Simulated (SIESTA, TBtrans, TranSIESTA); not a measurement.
## Transport through Mo chain with one bond drawn out by 0.3 Å, first of a series

How does the conductance change along a series of junctions, the first being Mo chain with one bond drawn out by 0.3 Å? The current runs along the third cell vector; the first and last atoms are layers of the leads.

Calculated with SIESTA 5.4.2, TranSIESTA 5.4.2 and TBtrans 5.4.2; PBE, numerical atomic orbitals (SZP), PseudoDojo norm-conserving files converted to PSML; Green functions with half-infinite leads, in the first sound run; inputs show where later runs differ.

### Step 1. Set-up

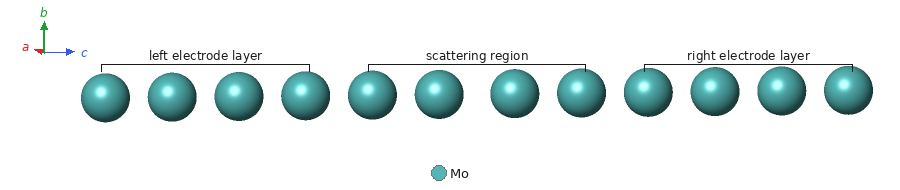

Start, viewed from the side, with the c axis across the page; molybdenum teal.

The cell holds 12 atoms: 12 Mo. Its edges and angles: a = 9.000 Å, b = 9.000 Å, c = 27.300 Å, α = 90.0°, β = 90.0°, γ = 90.0°. Regions: left electrode layer, 4 atoms (4 Mo); scattering region, 4 atoms (4 Mo); right electrode layer, 4 atoms (4 Mo). Vacuum lies along a and b. The structure's axis is c.

Structure file:

```xyz
12
Lattice="9.0000 0.0000 0.0000 0.0000 9.0000 0.0000 0.0000 0.0000 27.3000" Properties=species:S:1:pos:R:3
Mo    4.5000    4.5000    1.1250
Mo    4.5000    4.5000    3.3750
Mo    4.5000    4.5000    5.6250
Mo    4.5000    4.5000    7.8750
Mo    4.5000    4.5000   10.1250
Mo    4.5000    4.5000   12.3750
Mo    4.5000    4.5000   14.9250
Mo    4.5000    4.5000   17.1750
Mo    4.5000    4.5000   19.4250
Mo    4.5000    4.5000   21.6750
Mo    4.5000    4.5000   23.9250
Mo    4.5000    4.5000   26.1750
```

### Step 2. The electrode

The half-infinite leads enter through self-energies, which come from the Hamiltonian of one bulk principal layer. This run also gives the lead's Fermi level, to which the junction is matched.

Contents of ELEC.fdf:

```
SystemLabel ELEC
NumberOfAtoms 4
NumberOfSpecies 1
%block ChemicalSpeciesLabel
  1 42 Mo
%endblock ChemicalSpeciesLabel
LatticeConstant 1.0 Ang
%block LatticeVectors
  9.000000 0.000000 0.000000
  0.000000 9.000000 0.000000
  0.000000 0.000000 9.000000
%endblock LatticeVectors
AtomicCoordinatesFormat Ang
%block AtomicCoordinatesAndAtomicSpecies
  4.500000 4.500000 1.125000 1
  4.500000 4.500000 3.375000 1
  4.500000 4.500000 5.625000 1
  4.500000 4.500000 7.875000 1
%endblock AtomicCoordinatesAndAtomicSpecies
XC.Functional GGA
XC.Authors PBE
PAO.BasisSize SZP
PAO.EnergyShift 0.01 Ry
PAO.SplitNorm 0.15
Mesh.Cutoff 300 Ry
ElectronicTemperature 300 K
Spin non-polarized
MaxSCFIterations 200
SCF.MustConverge true
SCF.DM.Tolerance 0.0001
SCF.H.Tolerance 0.001 eV
SCF.Mixer.Method Pulay
SCF.Mixer.Weight 0.1
SCF.Mixer.History 10
WriteMullikenPop 1
%block kgrid.MonkhorstPack
  1 0 0 0.0
  0 1 0 0.0
  0 0 34 0.0
%endblock kgrid.MonkhorstPack
Diag.ParallelOverK true
TS.HS.Save true
TS.DE.Save true
```

On the command line:

```
$ OMP_NUM_THREADS=1 mpirun -n 2 siesta ELEC.fdf > s0.lead.out
```

The program printed:

```text
[set-up: chosen lines alone; mixer, timer, moment and ruler lines and repeats of a warning are left out throughout]
                           *  WELCOME TO SIESTA  *
reinit: Reading from file ELEC.fdf
reinit: System Label: ELEC
Semicore shell(s) with  8 electrons included in the valence for Mo
%block PAO.Basis                 # Define Basis set
# WARNING: This information might be incomplete!
Mo                    5                    # Species label, number of l-shells
 n=4   0   1                         # n, l, Nzeta
   2.931
   1.000
 n=5   0   1                         # n, l, Nzeta
   7.780
   1.000
 n=4   1   1                         # n, l, Nzeta
   3.346
   1.000
 n=5   1   1                         # n, l, Nzeta
   7.780
   1.000
 n=4   2   1                         # n, l, Nzeta
   5.681
   1.000
%endblock PAO.Basis
siesta: System type = chain
initatomlists: Number of atoms, orbitals, and projectors:      4    52    72
redata: Spin configuration                          = none
redata: Mesh Cutoff                                 =   300.0000 Ry
redata: Max. number of SCF Iter                     =      200
Total number of electrons:    56.000000
siesta: k-grid: Number of k-points = 18
Attempting to read DM from file... Failed...
InitMesh: MESH = 96 x 96 x 96 = 884736
InitMesh: Mesh cutoff (required, used) =   300.000   314.456 Ry
[...]
iscf     Eharris(eV)        E_KS(eV)     FreeEng(eV)     dDmax    Ef(eV) dHmax(eV)
   scf:    1    -7606.900190    -7621.044605    -7621.065228  0.549317 -1.943335  7.504459
   scf:    2    -7623.505497    -7622.318832    -7622.338105  0.036997 -2.358694  5.830653
   scf:    3    -7625.277053    -7624.134226    -7624.152210  0.149829 -3.761668  0.758599
   scf:    4    -7624.028026    -7624.122317    -7624.140601  0.058689 -4.246498  1.064356
   scf:    5    -7624.193144    -7624.175342    -7624.195301  0.037773 -3.821601  0.146218
   scf:    6    -7624.144543    -7624.161965    -7624.182148  0.014195 -3.684946  0.542891
   scf:    7    -7624.183520    -7624.173697    -7624.193525  0.007938 -3.765657  0.263976
   scf:    8    -7624.179622    -7624.177464    -7624.197019  0.008070 -3.845340  0.008027
   scf:    9    -7624.177539    -7624.177503    -7624.197015  0.000522 -3.844356  0.009321
   scf:   10    -7624.177502    -7624.177503    -7624.197019  0.000184 -3.846124  0.004975
mix: Pulay -- inversion failed, > SVD [rank/size] 4 / 9
   scf:   11    -7624.177468    -7624.177486    -7624.197022  0.000349 -3.848642  0.002366
   scf:   12    -7624.177479    -7624.177483    -7624.197022  0.000093 -3.847797  0.000750
SCF Convergence by DM+H criterion
max |DM_out - DM_in|         :     0.0000934045
max |H_out - H_in|      (eV) :     0.0007503075
SCF cycle converged after 12 iterations
[...]
siesta: E_KS(eV) =            -7624.1775
[...]
Max    0.000000    constrained
[...]
siesta: Final energy (eV):
siesta:  Band Struct. =   -1577.220028
siesta:       Kinetic =    2461.375787
siesta:       Hartree =    6003.433296
siesta:         Edftu =       0.000000
siesta:       Eso     =       0.000000
siesta:    Ext. field =       0.000000
siesta:         Exch. =   -1034.050051
siesta:         Corr. =     -80.201119
siesta:     Bulk bias =       0.000000
siesta:   Exch.-corr. =   -1114.251169
siesta:  Ion-electron =  -14892.432279
siesta:       Ion-ion =     -82.303117
siesta:       Ekinion =       0.000000
siesta: D3 dispersion =       0.000000
siesta:         Total =   -7624.177483
siesta:         Fermi =      -3.847797
[...]
WARNING: BASIS_ENTHALPY and BASIS_HARRIS_ENTHALPY files are deprecated. They will be removed in future releases.
[...]
Mulliken Atomic Populations:
Atom #   charge [q] valence [e]  Species
     1    -0.000000   14.000000  Mo
     2     0.000000   14.000000  Mo
     3    -0.000000   14.000000  Mo
     4     0.000000   14.000000  Mo
--------------------
 Total    -0.000000
[...]
Job completed
Job completed
```

Run time: 7.3 s. Hardware: 2 MPI ranks of Arm Neoverse V2, shared host; peak memory 0.43 GiB.

Numbers from this step:

```
free energy                                    : -7624.1970 eV
Fermi energy                                   : -3.848 eV
orbitals                                       : 52
largest coupling past the next principal layer : 0 eV
```

SIESTA lists orbital radii in bohr. The longest on the lead's atoms, 7.78 bohr, is 4.12 Å, so two such orbitals overlap up to 8.23 Å; the nearest atoms of layers two apart are 11.25 Å apart. The projectors of the pseudopotentials let the Hamiltonian reach a little farther than the overlap.

The open system couples each principal layer to its neighbours alone. The stored Hamiltonian has no element past the next layer.

### Step 3. Self-consistent junction, 0 V, case stretch 0.3 Å

This step: PBE, numerical atomic orbitals (SZP), PseudoDojo norm-conserving files converted to PSML; open system by non-equilibrium Green functions (TranSIESTA 5.4.2).

Now the junction itself. A periodic cycle gives a start, then the density is found from Green functions with open boundaries, summed on a complex contour that starts below the deepest valence shell.

Contents of DEV.fdf:

```
SystemLabel DEV
NumberOfAtoms 12
NumberOfSpecies 1
%block ChemicalSpeciesLabel
  1 42 Mo
%endblock ChemicalSpeciesLabel
LatticeConstant 1.0 Ang
%block LatticeVectors
  9.000000 0.000000 0.000000
  0.000000 9.000000 0.000000
  0.000000 0.000000 27.300000
%endblock LatticeVectors
AtomicCoordinatesFormat Ang
%block AtomicCoordinatesAndAtomicSpecies
  4.500000 4.500000 1.125000 1
  4.500000 4.500000 3.375000 1
  4.500000 4.500000 5.625000 1
  4.500000 4.500000 7.875000 1
  4.500000 4.500000 10.125000 1
  4.500000 4.500000 12.375000 1
  4.500000 4.500000 14.925000 1
  4.500000 4.500000 17.175000 1
  4.500000 4.500000 19.425000 1
  4.500000 4.500000 21.675000 1
  4.500000 4.500000 23.925000 1
  4.500000 4.500000 26.175000 1
%endblock AtomicCoordinatesAndAtomicSpecies
XC.Functional GGA
XC.Authors PBE
PAO.BasisSize SZP
PAO.EnergyShift 0.01 Ry
PAO.SplitNorm 0.15
Mesh.Cutoff 300 Ry
ElectronicTemperature 300 K
Spin non-polarized
MaxSCFIterations 200
SCF.MustConverge true
SCF.DM.Tolerance 0.002
SCF.H.Tolerance 0.03 eV
TS.SCF.DM.Tolerance 0.0001
TS.SCF.H.Tolerance 2.205e-04 Ry
SCF.Mixer.Method Pulay
SCF.Mixer.Weight 0.1
SCF.Mixer.History 10
WriteMullikenPop 1
%block kgrid.MonkhorstPack
  1 0 0 0.0
  0 1 0 0.0
  0 0 6 0.0
%endblock kgrid.MonkhorstPack
%block TS.Elecs
  Left
  Right
%endblock TS.Elecs
%block TS.Elec.Left
  HS ELEC.TSHS
  DM-init bulk
  chemical-potential Left
  semi-inf-direction -A3
  electrode-position 1
  bulk true
  Eta 0.0001 eV
  Out-of-core true
  tbt.Out-of-core false
%endblock TS.Elec.Left
%block TS.Elec.Right
  HS ELEC.TSHS
  DM-init bulk
  chemical-potential Right
  semi-inf-direction +A3
  electrode-position end -1
  bulk true
  Eta 0.0001 eV
  Out-of-core true
  tbt.Out-of-core false
%endblock TS.Elec.Right
%block TS.ChemPots
  Left
  Right
%endblock TS.ChemPots
%block TS.ChemPot.Left
  mu V/2
  contour.eq
    begin
      C-Left
      T-Left
    end
%endblock TS.ChemPot.Left
%block TS.Contour.C-Left
  part circle
  from -80.0 eV + V/2 to -10 kT + V/2
  points 40
  method g-legendre
%endblock TS.Contour.C-Left
%block TS.Contour.T-Left
  part tail
  from prev to inf
  points 10
  method g-fermi
%endblock TS.Contour.T-Left
%block TS.ChemPot.Right
  mu -V/2
  contour.eq
    begin
      C-Right
      T-Right
    end
%endblock TS.ChemPot.Right
%block TS.Contour.C-Right
  part circle
  from -80.0 eV - V/2 to -10 kT - V/2
  points 40
  method g-legendre
%endblock TS.Contour.C-Right
%block TS.Contour.T-Right
  part tail
  from prev to inf
  points 10
  method g-fermi
%endblock TS.Contour.T-Right
TS.Elecs.Neglect.Principal true
TS.Contours.Eq.Pole 2.5 eV
%block TS.Contours.nEq
  neq
%endblock TS.Contours.nEq
%block TS.Contour.nEq.neq
  part line
  from -|V|/2 - 5 kT to |V|/2 + 5 kT
  delta 0.02 eV
  method mid-rule
%endblock TS.Contour.nEq.neq
SaveElectrostaticPotential true
DM.UseSaveDM true
SolutionMethod transiesta
TS.Voltage 0 eV
TS.SCF.dQ.Converge false
TS.Contours.nEq.Eta 0.005 eV
```

On the command line:

```
$ OMP_NUM_THREADS=1 mpirun -n 2 siesta DEV.fdf > s0.scf0.out
```

The program printed:

```text
[set-up: chosen lines alone; mixer, timer, moment and ruler lines and repeats of a warning are left out throughout]
                           *  WELCOME TO SIESTA  *
reinit: Reading from file DEV.fdf
reinit: System Label: DEV
Semicore shell(s) with  8 electrons included in the valence for Mo
# WARNING: This information might be incomplete!
siesta: System type = chain
initatomlists: Number of atoms, orbitals, and projectors:     12   156   216
redata: Spin configuration                          = none
redata: Mesh Cutoff                                 =   300.0000 Ry
redata: Max. number of SCF Iter                     =      200
Total number of electrons:   168.000000
siesta: k-grid: Number of k-points = 4
ts: Voltage                                         =    0.0000 Volts
ts: Electronic temperature                          =  300.000000 K
ts: Solution method                                 =    BTD
ts:           >> Electrodes <<
ts: >> Left
ts:   Semi-infinite direction for electrode         = negative wrt. E3
ts:   Chemical shift                                =    0.000000 eV
ts:   Electronic temperature                        =  300.000000 K
ts:   Bulk H, S in electrode region                 =    T
ts: >> Right
ts:   Semi-infinite direction for electrode         = positive wrt. E3
ts:   Chemical shift                                =    0.000000 eV
ts:   Electronic temperature                        =  300.000000 K
ts:   Bulk H, S in electrode region                 =    T
ts:            >> Residual contour <<
ts:    Number of poles                              =   16
ts:          >> Equilibrium contour <<
 Left principal cell is perfect!
 Right principal cell is perfect!
Attempting to read DM, EDM from TSDE file... Failed...
Attempting to read DM from file... Failed...
transiesta: Initialization run using siesta
InitMesh: MESH = 96 x 96 x 288 = 2654208
InitMesh: Mesh cutoff (required, used) =   300.000   307.583 Ry
[...]
iscf     Eharris(eV)        E_KS(eV)     FreeEng(eV)     dDmax    Ef(eV) dHmax(eV)
   scf:    1   -22804.141651   -22856.447187   -22856.506504  0.620577 -1.895561 20.580360
   scf:    2   -22463.652609   -22745.894423   -22745.975734  0.953450 -2.617453 58.345109
   scf:    3   -22680.554350   -22838.165526   -22838.237038  0.847731 -2.252132 33.597550
   scf:    4   -22835.671520   -22837.600399   -22837.677993  0.080135 -2.344979 36.378584
   scf:    5   -22865.507848   -22863.181900   -22863.229161  0.359250 -3.510505 13.152222
   scf:    6   -22874.244845   -22871.903023   -22871.967114  0.201742 -3.970621  1.752586
   scf:    7   -22872.341904   -22872.154208   -22872.218025  0.024050 -3.984270  1.023066
   scf:    8   -22872.265525   -22872.318585   -22872.379957  0.051424 -4.026770  0.622373
   scf:    9   -22872.286142   -22872.328642   -22872.389684  0.020081 -3.986036  0.286672
   scf:   10   -22872.131151   -22872.285207   -22872.343324  0.044514 -3.980260  0.650786
   scf:   11   -22872.115825   -22872.307060   -22872.364409  0.036622 -4.000828  0.766190
   scf:   12   -22872.373261   -22872.353833   -22872.412034  0.014357 -3.973675  0.194046
   scf:   13   -22872.355985   -22872.359254   -22872.417588  0.007603 -3.960201  0.145779
   scf:   14   -22872.359895   -22872.360073   -22872.418554  0.003546 -3.958699  0.030529
   scf:   15   -22872.360057   -22872.360078   -22872.418584  0.000355 -3.957660  0.012145
SCF Convergence by DM+H criterion
max |DM_out - DM_in|         :     0.0003553176
max |H_out - H_in|      (eV) :     0.0121453960
SCF cycle converged after 15 iterations
[...]
*  WELCOME TO TRANSIESTA  *
[...]
transiesta: Initializing bulk DM in electrodes.
[...]
transiesta: Charge distribution, target =    168.00000
Total charge                  [Q]  :    168.00000
Device                        [D]  :     55.16594
Left                          [E1] :    55.16263
Left                 / device [C1] :     0.83572
Right                         [E2] :    55.16263
Right                / device [C2] :     0.83572
Other                         [O]  :      0.83737
Excess charge                [dQ]  :  3.19943E-06
ts-q:         D        E1        C1        E2        C2         dQ
ts-q:    55.266    55.163     0.879    55.163     0.877  0.185E+00
[...]
iscf     Eharris(eV)        E_KS(eV)     FreeEng(eV)     dDmax    Ef(eV) dHmax(eV)
ts-scf:    1   -29627.411633   -29626.088496   -29626.088496  0.024399 -3.957660  1.172729
ts-q:    54.427    55.163     0.795    55.163     0.800 -0.815E+00
ts-scf:    2   -29605.340460   -29617.536316   -29617.536316  0.066070 -3.957660  6.232509
ts-q:    55.204    55.163     0.852    55.163     0.853  0.723E-01
ts-scf:    3   -29630.210942   -29624.699972   -29624.699972  0.080226 -3.957660  1.201796
ts-q:    55.144    55.163     0.859    55.163     0.858  0.233E-01
ts-scf:    4   -29625.083015   -29624.920946   -29624.920946  0.021949 -3.957660  0.081918
ts-q:    55.133    55.163     0.853    55.163     0.856  0.495E-02
ts-scf:    5   -29625.233530   -29625.078944   -29625.078944  0.005161 -3.957660  0.157153
ts-q:    55.129    55.163     0.853    55.163     0.853 -0.248E-02
ts-scf:    6   -29625.419986   -29625.250279   -29625.250279  0.003554 -3.957660  0.119682
ts-q:    55.145    55.163     0.856    55.163     0.856  0.205E-01
ts-scf:    7   -29626.521730   -29625.885390   -29625.885390  0.005466 -3.957660  0.075842
ts-q:    55.137    55.163     0.855    55.163     0.855  0.962E-02
ts-scf:    8   -29625.693769   -29625.790396   -29625.790396  0.001136 -3.957660  0.016611
ts-q:    55.104    55.163     0.850    55.163     0.851 -0.317E-01
ts-scf:    9   -29625.034689   -29625.418308   -29625.418308  0.002541 -3.957660  0.279347
ts-q:    55.136    55.163     0.856    55.163     0.856  0.103E-01
ts-scf:   10   -29626.188180   -29625.801942   -29625.801942  0.002848 -3.957660  0.004920
ts-q:    55.141    55.163     0.856    55.163     0.855  0.144E-01
ts-scf:   11   -29625.822619   -29625.812057   -29625.812057  0.000304 -3.957660  0.037672
ts-q:    55.136    55.163     0.855    55.163     0.855  0.958E-02
ts-scf:   12   -29625.757873   -29625.785303   -29625.785303  0.000432 -3.957660  0.000557
ts-q:    55.136    55.163     0.855    55.163     0.855  0.942E-02
ts-scf:   13   -29625.778426   -29625.781876   -29625.781876  0.000031 -3.957660  0.001409
SCF Convergence by DM+H criterion
max |DM_out - DM_in|         :     0.0000305419
max |H_out - H_in|      (eV) :     0.0014089854
     Q(TS) - Q(dev)          :     0.0094163532
SCF cycle converged after 13 iterations
[...]
siesta: E_KS(eV) =           -22873.5377
[...]
Max    2.278331    constrained
[...]
Max    2.278331    constrained
[...]
transiesta: Charge distribution, target =    168.00000
Total charge                  [Q]  :    168.00942
Device                        [D]  :     55.13604
Left                          [E1] :    55.16263
Left                 / device [C1] :     0.85536
Right                         [E2] :    55.16263
Right                / device [C2] :     0.85538
Other                         [O]  :      0.83737
Excess charge                [dQ]  :  9.41635E-03
[...]
siesta: Final energy (eV):
siesta:  Band Struct. =   -4749.649979
siesta:       Kinetic =    7375.457833
siesta:       Hartree =   17859.574230
siesta:         Edftu =       0.000000
siesta:       Eso     =       0.000000
siesta:    Ext. field =       0.000000
siesta:         Exch. =   -3100.044844
siesta:         Corr. =    -240.281388
siesta:     Bulk bias =       0.000000
siesta:   Exch.-corr. =   -3340.326231
siesta:  Ion-electron =  -44388.411912
siesta:       Ion-ion =    -379.831642
siesta:       Ekinion =       0.000000
siesta: D3 dispersion =       0.000000
siesta:         Total =  -22873.537723
ts:         E-dN  =       0.000000
ts:     Band Stru =   -1583.959588
ts:       Kinetic =    2463.650730
ts:      Ion-elec =  -46228.848962
ts:         Total =  -29625.781876
siesta:         Fermi =      -3.957660
siesta: Atomic forces (eV/Ang):
siesta:      1    0.000000   -0.000000   -0.006281
siesta:      2   -0.000000   -0.000000   -0.013318
siesta:      3   -0.000000   -0.000000    0.187803
siesta:      4   -0.000000   -0.000000   -0.656976
siesta:      5   -0.000000   -0.000000    2.278331
siesta:      6    0.000000   -0.000000   -0.503581
siesta:      7   -0.000000   -0.000000    0.503506
siesta:      8    0.000000   -0.000000   -2.278242
siesta:      9    0.000000   -0.000000    0.656939
siesta:     10   -0.000000   -0.000000   -0.187824
siesta:     11   -0.000000   -0.000000    0.013340
siesta:     12   -0.000000   -0.000000    0.006301
siesta: ----------------------------------------
siesta:    Tot   -0.000000   -0.000000   -0.000000
[...]
WARNING: BASIS_ENTHALPY and BASIS_HARRIS_ENTHALPY files are deprecated. They will be removed in future releases.
[...]
Mulliken Atomic Populations:
Atom #   charge [q] valence [e]  Species
     1    -0.000000   14.000000  Mo
     2    -0.000006   14.000006  Mo
     3    -0.003992   14.003992  Mo
     4    -0.004999   14.004999  Mo
     5    -0.034655   14.034655  Mo
     6     0.038956   13.961044  Mo
     7     0.038966   13.961034  Mo
     8    -0.034680   14.034680  Mo
     9    -0.005007   14.005007  Mo
    10    -0.003993   14.003993  Mo
    11    -0.000006   14.000006  Mo
    12     0.000000   14.000000  Mo
--------------------
 Total    -0.009416
[...]
dhscf: Vacuum level (max, mean) =    0.009832   -0.010177 eV
[...]
Job completed
Job completed
```

Run time: 41 s. Hardware: 2 MPI ranks; peak memory 0.72 GiB.

Numbers from this step:

```
orbitals                         : 156
excess charge of the open region : 0.00942 e
```

The open region is not held to a fixed charge; it ends 0.0094 electron over neutrality, which is small.

(Part 1 of 3 ends here.)

[Logs are printed without paths, hosts, clocks, repeated set-up lines and the standing remarks that a program may print on its own settings, such as how far it seeks lower states.]

[Hosts, paths, dates, database ids (printed as entryN), source tags and the programs' standing remarks are cut or masked in the printed files.]

[The hand estimate by Mott's formula is printed only where it lies within 25 % of the full integral.]
